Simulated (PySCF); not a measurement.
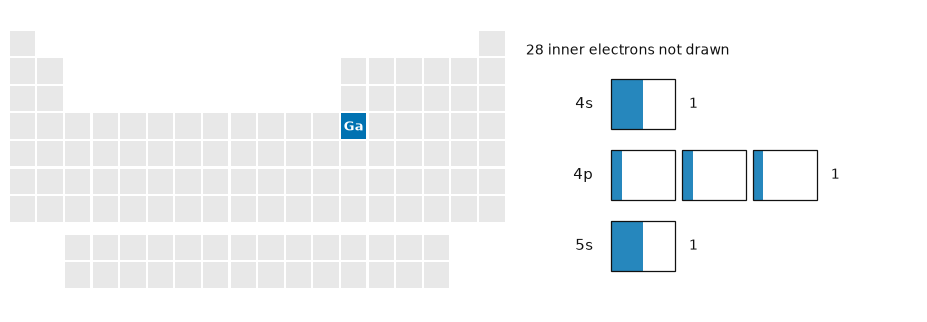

Fig. 1: Left, the place of gallium in the periodic table; right, the outer shells of the nominal configuration: a box for each of the 2l + 1 orbitals, shaded by the share of the shell that is filled, with the electron count at the right.

## Run report: Ga, atomic calculation

Ga, configuration 1s2 2s2 2p6 3s2 3p6 3d10 4s1 4p1 5s1, multiplicity 4. Computed at this level: unrestricted TPSS, def2-QZVPPD, non-relativistic, point nucleus (PySCF).

Input file:
```python
from pyscf import gto, scf, dft, mp, cc
import basis_set_exchange as bse
mol = gto.M(atom="Ga 0 0 0", charge=0, spin=3, symmetry="D2h",
            basis=gto.basis.parse(bse.get_basis("def2-QZVPPD", elements=["Ga"], fmt="nwchem")))
mf = dft.UKS(mol, xc="TPSS")
mf.irrep_nelec = {'Ag': (7, 5), 'B1g': (1, 1), 'B2g': (1, 1), 'B3g': (1, 1), 'B1u': (2, 2), 'B2u': (3, 2), 'B3u': (2, 2)}
mf.kernel()
```

The script is an equivalent of what the driver set up; the driver started from orbitals of its own, so the log can be shorter than this script's would be, and it computed the properties (radii, ⟨L²⟩, response) afterwards. It held the occupations shell by shell, which the script's counts by irreducible representation don't always enforce.

Log (extracts):
```
damping factor = 0
level_shift factor = 0
DIIS = <class 'pyscf.scf.diis.CDIIS'>
diis_start_cycle = 1
diis_space = 10
diis_damp = 0
SCF conv_tol = 1e-09
SCF conv_tol_grad = None
number electrons alpha = 17  beta = 14
XC functionals = TPSS
    J. Tao, J. P. Perdew, V. N. Staroverov, and G. E. Scuseria.,  Phys. Rev. Lett. 91, 146401 (2003)
    J. P. Perdew, J. Tao, V. N. Staroverov, and G. E. Scuseria.,  J. Chem. Phys. 120, 6898 (2004)
    J. Tao, J. P. Perdew, V. N. Staroverov, and G. E. Scuseria.,  Phys. Rev. Lett. 91, 146401 (2003)
    J. P. Perdew, J. Tao, V. N. Staroverov, and G. E. Scuseria.,  J. Chem. Phys. 120, 6898 (2004)
cycle= 1 E= -1924.51156738038  delta_E= -0.00813  |g|= 0.292  |ddm|= 0.462
cycle= 2 E= -1924.49581465462  delta_E= 0.0158  |g|= 0.466  |ddm|= 0.391
cycle= 3 E= -1924.52220291014  delta_E= -0.0264  |g|= 0.0038  |ddm|= 0.169
cycle= 4 E= -1924.52223225034  delta_E= -2.93e-05  |g|= 0.00115  |ddm|= 0.0778
cycle= 5 E= -1924.52224331269  delta_E= -1.11e-05  |g|= 0.000416  |ddm|= 0.061
cycle= 6 E= -1924.52224501592  delta_E= -1.7e-06  |g|= 3.83e-05  |ddm|= 0.0281
cycle= 7 E= -1924.52224502736  delta_E= -1.14e-08  |g|= 6.14e-06  |ddm|= 0.00118
cycle= 8 E= -1924.52224502758  delta_E= -2.16e-10  |g|= 2.13e-06  |ddm|= 0.000286
converged SCF energy = -1924.52224502758  <S^2> = 3.7513132  2S+1 = 4.0006565
```

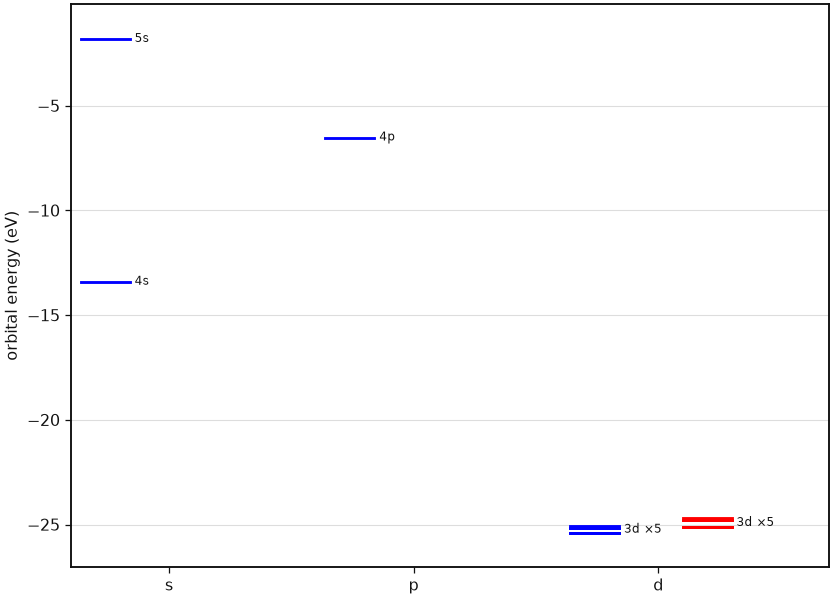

Fig. 2: Orbital energies of the mean field, from the top down to −25.4 eV, by angular momentum, α spin at the left of each column and β at the right; ×n counts the orbitals under one label. Empty levels that the record names by l alone aren't drawn. The highest filled orbital is 5s α at −1.81 eV, the lowest empty one s β at −11.2 eV.

Results in brief:

| quantity | value |
| --- | --- |
| outcome | converged |
| total energy | −1924.5222 hartree |
| kinetic energy | 1921.6930 hartree |
| ⟨S²⟩ | 3.751 |
| ⟨L²⟩ | 2.11 |
| SCF iterations | 8 |
| hardware | 1 CPU thread, shared host |
| CPU time | 9.9 s (integrals apart) |

Notes:

The driver held the occupations shell by shell, and empty p levels lie below the filled 5s. This is not the ground configuration of the species.
